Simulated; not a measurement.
**Al7GaN8 (Ga on 12 % of the Al sites, one arrangement): spectral function in the small cell's zone**

Aim: the bands of Al7GaN8 (Ga on 12 % of the Al sites, one arrangement) unfolded onto the small cell's zone, to see what the second element does to them.

Main program and level: unnamed code; DFT, LDA, plane-wave PAW, scalar-relativistic; PAW set soft_1.

The structure was built from a prototype and need not be the compound's stable phase.

## Step 1: Set-up

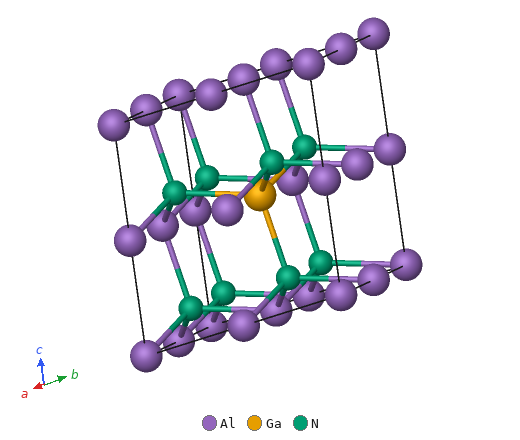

Start, viewed slightly off an axis; aluminium purple, gallium orange, nitrogen teal. Bonds to atoms that aren't drawn are left out. Some periodic images of atoms are drawn too.

As a file:

```cif
data_structure
_symmetry_space_group_name_H-M 'P 1'
_symmetry_Int_Tables_number 1
_cell_length_a 6.2155
_cell_length_b 6.2155
_cell_length_c 6.2155
_cell_angle_alpha 60.000
_cell_angle_beta 60.000
_cell_angle_gamma 60.000
_cell_volume 169.79
loop_
_atom_site_label
_atom_site_type_symbol
_atom_site_fract_x
_atom_site_fract_y
_atom_site_fract_z
_atom_site_occupancy
Al1 Al 0.00000 0.00000 0.00000 1
Al2 Al 0.00000 0.00000 0.50000 1
Al3 Al 0.00000 0.50000 0.00000 1
Al4 Al 0.00000 0.50000 0.50000 1
Al5 Al 0.50000 0.00000 0.00000 1
Al6 Al 0.50000 0.00000 0.50000 1
Al7 Al 0.50000 0.50000 0.00000 1
Ga8 Ga 0.50000 0.50000 0.50000 1
N9 N 0.12500 0.12500 0.12500 1
N10 N 0.12500 0.12500 0.62500 1
N11 N 0.12500 0.62500 0.12500 1
N12 N 0.12500 0.62500 0.62500 1
N13 N 0.62500 0.12500 0.12500 1
N14 N 0.62500 0.12500 0.62500 1
N15 N 0.62500 0.62500 0.12500 1
N16 N 0.62500 0.62500 0.62500 1
```

## Step 2: Relaxation

Atoms near a foreign or missing neighbour move off the ideal sites, so they are relaxed first.

Input file input.yaml:

```yaml
crystal:
  lattice:
    - [0.0, 4.395, 4.395]
    - [4.395, 0.0, 4.395]
    - [4.395, 4.395, 0.0]
  atoms:
    - { symbol: Al, position: [0.0, 0.0, 0.0] }
    - { symbol: Al, position: [0.0, 0.0, 0.5] }
    - { symbol: Al, position: [0.0, 0.5, 0.0] }
    - { symbol: Al, position: [0.0, 0.5, 0.5] }
    - { symbol: Al, position: [0.5, 0.0, 0.0] }
    - { symbol: Al, position: [0.5, 0.0, 0.5] }
    - { symbol: Al, position: [0.5, 0.5, 0.0] }
    - { symbol: Ga, position: [0.5, 0.5, 0.5] }
    - { symbol: "N", position: [0.125, 0.125, 0.125] }
    - { symbol: "N", position: [0.125, 0.125, 0.625] }
    - { symbol: "N", position: [0.125, 0.625, 0.125] }
    - { symbol: "N", position: [0.125, 0.625, 0.625] }
    - { symbol: "N", position: [0.625, 0.125, 0.125] }
    - { symbol: "N", position: [0.625, 0.125, 0.625] }
    - { symbol: "N", position: [0.625, 0.625, 0.125] }
    - { symbol: "N", position: [0.625, 0.625, 0.625] }
kpoints:
  mp_grid: { grid: [6, 6, 6] }
scf:
  occupations: { method: fermi_dirac, width: 0.02 }
  n_extra_bands: 18
hamiltonian:
  xc: lda
  pseudopotentials: { kind: paw, paw: { folder: soft_1 }, xc_functional: pbe }
output:
  forces: true
relax:
  f_tol: 0.03
  max_steps: 40
```

On the command line:

```bash
dft run input.yaml --threads 4 --pin off --max-ram 11264MiB --backend cpu --events-out ev --progress --plain --runs-dir out
```

Numbers of over 12 decimals in the logs are rounded to 6 here.

Log:

```text
scf.n_extra_bands = 18 over 37 filled bands (N_el = 74.0): the run solves 55 bands
Engine: dft, aarch64-unknown-linux-gnu
Pseudopotentials: kind: paw
Pseudopotential: Al, paw, valence charge 3, recommended cutoff 420 eV (normal), soft_1/Al.paw
Pseudopotential: Ga, paw, valence charge 13, recommended cutoff 420 eV (normal), soft_1/Ga.paw
Pseudopotential: N, paw, valence charge 5, recommended cutoff 420 eV (normal), soft_1/N.paw
Functional definition: SPW92
  exchange = slater_x
  correlation = pw_c
Crystal: 16 atoms, lattice volume = 169.788 Å³
Basis set: ecut = 420 eV, 3287 PW (Γ)
Bands: 55, of which v1, the nominal top of the filled ones, is band 37 counted from 1 (36 counted from 0)
Symmetry: 24 space group operations
Space group: F-43m (ITA 216), of the structure as read, at distance tolerance 5.5e-5 Å
k-points: 16 of 216 (time reversal used)
Non-local potential: Al, projectors of the file, l = 0: 2, l = 1: 2, l = 2: 1
Non-local potential: Ga, projectors of the file, l = 0: 2, l = 1: 2, l = 2: 3, l = 3: 1
Non-local potential: N, projectors of the file, l = 0: 2, l = 1: 2, l = 2: 1
PAW form: soft (Blöchl's): semilocal exchange-correlation on the pseudo side does not see the compensation charge
PAW frozen core: Al, regenerated for the run's functional, and the local potential with it (the file was generated under x = pbe(κ = 0.804, μ = 0.219515), c = pbe(β = 0.066725))
PAW frozen core: Ga, regenerated for the run's functional, and the local potential with it (the file was generated under x = pbe(κ = 0.804, μ = 0.219515), c = pbe(β = 0.066725))
PAW frozen core: N, regenerated for the run's functional, and the local potential with it (the file was generated under x = pbe(κ = 0.804, μ = 0.219515), c = pbe(β = 0.066725))
PAW one-centre angular grid: Al, 110 points (default); XC on 64 Gauss nodes
PAW one-centre angular grid: Ga, 590 points (default); XC on 64 Gauss nodes
PAW one-centre angular grid: N, 110 points (default); XC on 64 Gauss nodes
Initial density: superposition of atomic densities (chi_scale 0.1, normalization cell, long waves kept (reshape's long-wave potential 0.09 eV rms))
Initial wavefunctions: pseudopotential atomic-orbital guess
Functional: x = slater, c = lda
SCF iter   1: F=—  HF=-10321.368924 eV  |F-HF|=—  |Δ(HF+E_count)|=         —  Δρ=1.30e-1  dr2=3.30e1  ethr=3.10e-3  ⟨swp⟩=6.8  Hψ=3741  notcnv=0  defer=58
preconditioner: auto → Resta (q_TF=auto, 2.376 Å⁻¹)  ε∞=3.5  [insulator: Δε(μ)=5.046 eV  Ē_g=15.590 eV  σ=0.020 eV  W_gap=1.00  n_scr=50 (ndim 8)  ℏωp=24.5 eV  f_vac=0.000  D(μ)=0.00/eV (n_scr^D=0)  ε∞_Penn≈3.5]
SCF iter   2: F=—  HF=-10311.429196 eV  |F-HF|=—  |Δ(HF+E_count)|=    9.94e0  Δρ=4.58e-2  dr2=1.99e0  ethr=3.10e-3  ⟨swp⟩=3.2  Hψ=1895  notcnv=0  defer=188
SCF iter   3: F=—  HF=-10310.788998 eV  |F-HF|=—  |Δ(HF+E_count)|=   6.40e-1  Δρ=2.20e-2  dr2=5.50e-1  ethr=2.68e-3  ⟨swp⟩=1.9  Hψ=925  notcnv=0  defer=188
SCF iter   4: F=—  HF=-10310.603048 eV  |F-HF|=—  |Δ(HF+E_count)|=   1.86e-1  Δρ=2.02e-3  dr2=3.94e-3  ethr=7.43e-4  ⟨swp⟩=3.0  Hψ=1370  notcnv=0  defer=188
SCF iter   5: F=—  HF=-10310.605206 eV  |F-HF|=—  |Δ(HF+E_count)|=   2.16e-3  Δρ=1.50e-3  dr2=3.08e-3  ethr=5.33e-6  ⟨swp⟩=2.0  Hψ=1482  notcnv=0  defer=188
SCF iter   6: F=—  HF=-10310.604062 eV  |F-HF|=—  |Δ(HF+E_count)|=   1.14e-3  Δρ=1.70e-4  dr2=3.89e-5  ethr=4.16e-6  ⟨swp⟩=2.0  Hψ=1405  notcnv=0  defer=188
SCF iter   7: F=-10310.604067 eV  HF=-10310.604068 eV  |F-HF|=8.26e-7  |Δ(HF+E_count)|=   5.68e-6  Δρ=5.05e-5  dr2=3.72e-6  ethr=3.04e-8  ⟨swp⟩=4.0  Hψ=2457  notcnv=0
SCF 1 converged in 7 iterations: F = -10310.604067 eV  dr2 = 3.72e-6
  greatest PAW one-centre occupation: 0.996 electrons in one spin orbital (limit 2), on the Ga atom at site 7 (counted from 0), in its partial waves of l = 2
relax step   1: F+E_penalty+E_count = -10310.60406678 eV  Δ(F+E_penalty+E_count) = +0.000e0 eV  max|allowed force component| = 5.718e-1 eV/Å  Δτ_max = 0.0000 Å  (7 SCF iters, dr2 threshold 2.25e-5 eV, accepted)
Initial density: handed on by an earlier stage of this run
Initial wavefunctions: those handed on with the density
iter 1 solved again at ethr=1.28e-5 eV; its pass at ethr=3.10e-3 eV (dr2=9.50e-3 eV) is discarded
SCF iter   1: F=—  HF=-10310.666291 eV  |F-HF|=—  |Δ(HF+E_count)|=         —  Δρ=2.00e-3  dr2=9.93e-3  ethr=1.28e-5  ⟨swp⟩=1.2  Hψ=2348  notcnv=0  defer=188
preconditioner: auto → Resta (q_TF=auto, 2.376 Å⁻¹)  ε∞=3.9  [insulator: Δε(μ)=3.235 eV  Ē_g=14.298 eV  σ=0.020 eV  W_gap=1.00  n_scr=50 (ndim 8)  ℏωp=24.5 eV  f_vac=0.000  D(μ)=0.00/eV (n_scr^D=0)  ε∞_Penn≈3.9]
SCF iter   2: F=—  HF=-10310.663389 eV  |F-HF|=—  |Δ(HF+E_count)|=   2.90e-3  Δρ=8.40e-4  dr2=1.77e-3  ethr=1.28e-5  ⟨swp⟩=2.0  Hψ=1164  notcnv=0  defer=188
SCF iter   3: F=—  HF=-10310.662802 eV  |F-HF|=—  |Δ(HF+E_count)|=   5.87e-4  Δρ=2.71e-4  dr2=9.20e-5  ethr=2.40e-6  ⟨swp⟩=2.0  Hψ=1245  notcnv=0  defer=188
SCF iter   4: F=-10310.662748 eV  HF=-10310.662760 eV  |F-HF|=1.24e-5  |Δ(HF+E_count)|=   4.17e-5  Δρ=7.64e-5  dr2=1.72e-5  ethr=2.76e-8  ⟨swp⟩=4.0  Hψ=2704  notcnv=0
SCF 2 converged in 4 iterations: F = -10310.662748 eV  dr2 = 1.72e-5
relax step   2: F+E_penalty+E_count = -10310.66274794 eV  Δ(F+E_penalty+E_count) = -5.868e-2 eV  max|allowed force component| = 2.504e-1 eV/Å  Δτ_max = 0.0208 Å  (4 SCF iters, dr2 threshold 2.04e-5 eV, accepted)
SCF iter   1: F=—  HF=-10310.680262 eV  |F-HF|=—  |Δ(HF+E_count)|=         —  Δρ=1.63e-3  dr2=6.90e-3  ethr=8.07e-5  ⟨swp⟩=3.8  Hψ=1900  notcnv=0  defer=188
preconditioner: auto → Resta (q_TF=auto, 2.376 Å⁻¹)  ε∞=3.9  [insulator: Δε(μ)=3.251 eV  Ē_g=14.298 eV  σ=0.020 eV  W_gap=1.00  n_scr=50 (ndim 8)  ℏωp=24.5 eV  f_vac=0.000  D(μ)=0.00/eV (n_scr^D=0)  ε∞_Penn≈3.9]
SCF iter   2: F=—  HF=-10310.678286 eV  |F-HF|=—  |Δ(HF+E_count)|=   1.98e-3  Δρ=7.12e-4  dr2=1.21e-3  ethr=9.33e-6  ⟨swp⟩=2.1  Hψ=1311  notcnv=0  defer=188
SCF iter   3: F=—  HF=-10310.677971 eV  |F-HF|=—  |Δ(HF+E_count)|=   3.15e-4  Δρ=1.81e-4  dr2=3.15e-5  ethr=1.63e-6  ⟨swp⟩=2.0  Hψ=1248  notcnv=0  defer=188
SCF iter   4: F=—  HF=-10310.677950 eV  |F-HF|=—  |Δ(HF+E_count)|=   2.07e-5  Δρ=6.06e-5  dr2=4.83e-6  ethr=5.30e-9  ⟨swp⟩=4.0  Hψ=2719  notcnv=0
SCF iter   5: F=-10310.677948 eV  HF=-10310.677949 eV  |F-HF|=5.86e-7  |Δ(HF+E_count)|=   1.21e-6  Δρ=2.12e-5  dr2=7.94e-7  ethr=5.30e-9  ⟨swp⟩=4.0  Hψ=2281  notcnv=0
SCF 3 converged in 5 iterations: F = -10310.677948 eV  dr2 = 7.94e-7
relax step   3: F+E_penalty+E_count = -10310.67794815 eV  Δ(F+E_penalty+E_count) = -1.520e-2 eV  max|allowed force component| = 2.148e-2 eV/Å  Δτ_max = 0.0164 Å  (5 SCF iters, dr2 threshold 3.92e-6 eV, accepted)
iter 1 solved again at ethr=1.07e-9 eV; its pass at ethr=3.10e-3 eV (dr2=7.90e-7 eV) is discarded
SCF iter   1: F=—  HF=-10310.677949 eV  |F-HF|=—  |Δ(HF+E_count)|=         —  Δρ=2.12e-5  dr2=7.93e-7  ethr=1.07e-9  ⟨swp⟩=1.0  Hψ=2178  notcnv=0  defer=192
preconditioner: auto → Resta (q_TF=auto, 2.376 Å⁻¹)  ε∞=3.9  [insulator: Δε(μ)=3.250 eV  Ē_g=14.303 eV  σ=0.020 eV  W_gap=1.00  n_scr=50 (ndim 8)  ℏωp=24.5 eV  f_vac=0.000  D(μ)=0.00/eV (n_scr^D=0)  ε∞_Penn≈3.9]
SCF iter   2: F=—  HF=-10310.677949 eV  |F-HF|=—  |Δ(HF+E_count)|=   1.96e-7  Δρ=7.60e-6  dr2=1.31e-7  ethr=1.07e-9  ⟨swp⟩=2.3  Hψ=1105  notcnv=0  defer=192
SCF iter   3: F=-10310.677948 eV  HF=-10310.677949 eV  |F-HF|=2.18e-8  |Δ(HF+E_count)|=   2.60e-8  Δρ=4.12e-6  dr2=4.29e-8  ethr=1.35e-10  ⟨swp⟩=3.0  Hψ=2127  notcnv=0
SCF 4 converged in 3 iterations: F = -10310.677948 eV  dr2 = 4.29e-8
relax step   4: F+E_penalty+E_count = -10310.67794849 eV  Δ(F+E_penalty+E_count) = -3.422e-7 eV  max|allowed force component| = 2.152e-2 eV/Å  Δτ_max = 0.0000 Å  (3 SCF iters, accepted)
SCF converged after 3 iterations
Free energy (F): -10310.677948 eV
Harris-Foulkes:  -10310.677949 eV  (|F-HF|=2.18e-8)
Internal energy: -10310.677948 eV  (E = F + TS)
E sigma→0 (E₀):  -10310.677948 eV
Fermi energy:    8.616161 eV
--- Per-component energies (eV) ---
  E_band       = 60.793832
  E_kinetic    = 1330.034763
  E_local      = -3513.989772  (includes V_loc(G=0)·N_el)
  E_nonlocal   = 273.827138
  E_hartree    = 1732.098336
  E_xc         = -805.789840
  E_vxc        = -875.598776  (∫ρ·V_xc dr)
  E_paw        = -5990.548586  (= ΣΔE_a)
  E_vpaw       = -617.680035  (= ΣTr[D̂ρ^β])
  E_aug_tail   = 0.006437  (compensation charges beyond the density's cutoff)
  E_ewald      = -3339.075274
  E_core_change = 2.758850  (= ΣΔE_core)
  E_smearing   = -0.000000  (= −TS)
  E_closure    = -0.000000  (closes the sum)
  Σ components = -10310.677948   (vs F -10310.677948, Δ=0.00e0)
--- Forces (eV/Å), atoms counted from 1 ---
  atom   1  Al     0.00000000    -0.00000000     0.00000000
  atom   2  Al     0.00000000    -0.00000000    -0.02152496
  atom   3  Al     0.00000000    -0.02152496     0.00000000
  atom   4  Al     0.02152496    -0.00000000     0.00000000
  atom   5  Al    -0.02152496    -0.00000000     0.00000000
  atom   6  Al     0.00000000     0.02152496    -0.00000000
  atom   7  Al     0.00000000    -0.00000000     0.02152496
  atom   8  Ga    -0.00000000     0.00000000     0.00000000
  atom   9  N      0.00336081     0.00336081     0.00336081
  atom  10  N     -0.00336081    -0.00336081     0.00336081
  atom  11  N     -0.00336081     0.00336081    -0.00336081
  atom  12  N      0.01132324    -0.01132324    -0.01132324
  atom  13  N      0.00336081    -0.00336081    -0.00336081
  atom  14  N     -0.01132324     0.01132324    -0.01132324
  atom  15  N     -0.01132324    -0.01132324     0.01132324
  atom  16  N      0.01132324     0.01132324     0.01132324
  max |Σ_I F_I| component: 3.14e-16 eV/Å
--- Relaxed structure (4 steps of the walk, 4 accepted, 0 SCFs on fresh bases) ---
  F+E_penalty+E_count = -10310.67794849 eV   max|allowed force component| = 2.152e-2 eV/Å
  atoms:
    - { symbol: Al, position: [0, 0, 0] }
    - { symbol: Al, position: [0.000271304, 0.000271304, 0.499729] }
    - { symbol: Al, position: [0.000271304, 0.499729, 0.000271304] }
    - { symbol: Al, position: [0.000271304, 0.499729, 0.499729] }
    - { symbol: Al, position: [0.499729, 0.000271304, 0.000271304] }
    - { symbol: Al, position: [0.499729, 0.000271304, 0.499729] }
    - { symbol: Al, position: [0.499729, 0.499729, 0.000271304] }
    - { symbol: Ga, position: [0.5, 0.5, 0.5] }
    - { symbol: N, position: [0.125054, 0.125054, 0.125054] }
    - { symbol: N, position: [0.125054, 0.125054, 0.624838] }
    - { symbol: N, position: [0.125054, 0.624838, 0.125054] }
    - { symbol: N, position: [0.117668, 0.627444, 0.627444] }
    - { symbol: N, position: [0.624838, 0.125054, 0.125054] }
    - { symbol: N, position: [0.627444, 0.117668, 0.627444] }
    - { symbol: N, position: [0.627444, 0.627444, 0.117668] }
    - { symbol: N, position: [0.627444, 0.627444, 0.627444] }
```

The job ended after 7.6 s (4 threads of Arm Neoverse V2, shared host; peak memory 0.52 GiB; 28 s of CPU time).

The steps of the relaxation:

```csv
step,energy less that of the first step (eV),largest force component (eV/Å)
1,0.0000,0.5718
2,-0.0587,0.2504
3,-0.0739,0.0215
4,-0.0739,0.0215
```

Forces are held to the 24 operations that the run works with; a distortion that breaks them can't arise in this run.

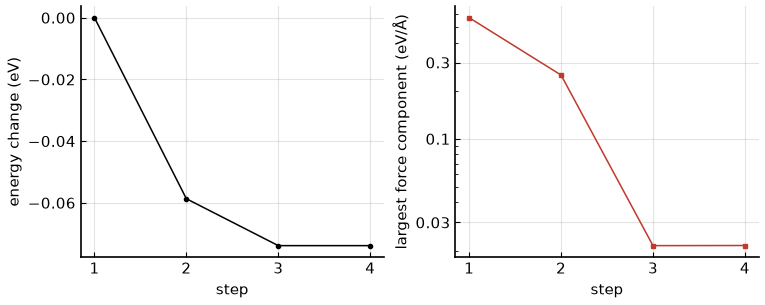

Energy and largest force along the relaxation.

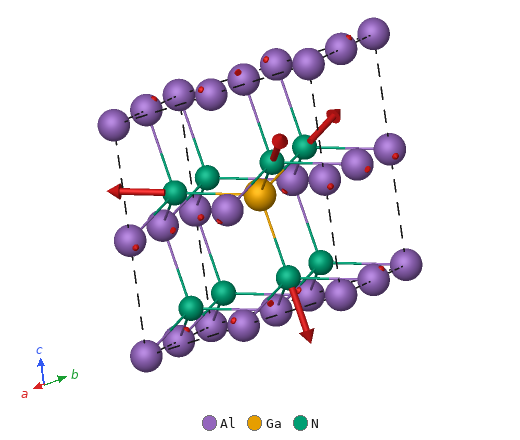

Displacements in the relaxation, exaggerated; the longest in the cell stands for 0.04 Å. Bonds to atoms that aren't drawn are left out. Some periodic images of atoms are drawn too.

The atoms that moved most (Å):

```csv
atom,dx,dy,dz,length
N16,0.021,0.021,0.021,0.037
N15,-0.021,-0.021,0.021,0.037
N12,0.021,-0.021,-0.021,0.037
N14,-0.021,0.021,-0.021,0.037
```

This step gave:

| Quantity | Value |
| --- | --- |
| free energy | -10310.6779 eV |
| Fermi energy | 8.616 eV |
| gap by band count | 3.249 eV |
| symmetry operations | 24 |

The relaxation ends 4.6 meV an atom lower, with a largest force component of 0.022 eV/Å.

(Continued in part 2 of 2.)

[Logs are printed without paths, hosts, clocks, repeated set-up lines and the standing remarks that a program may print on its own settings, such as how far it seeks lower states.]

[Hosts, paths, dates, database ids (printed as entryN), source tags and the programs' standing remarks are cut or masked in the printed files.]

[Maps of the electrostatic potential energy from the program leave out the sawtooth potential of an applied field or a dipole correction, so their vacuum need not be flat; work functions include it.]
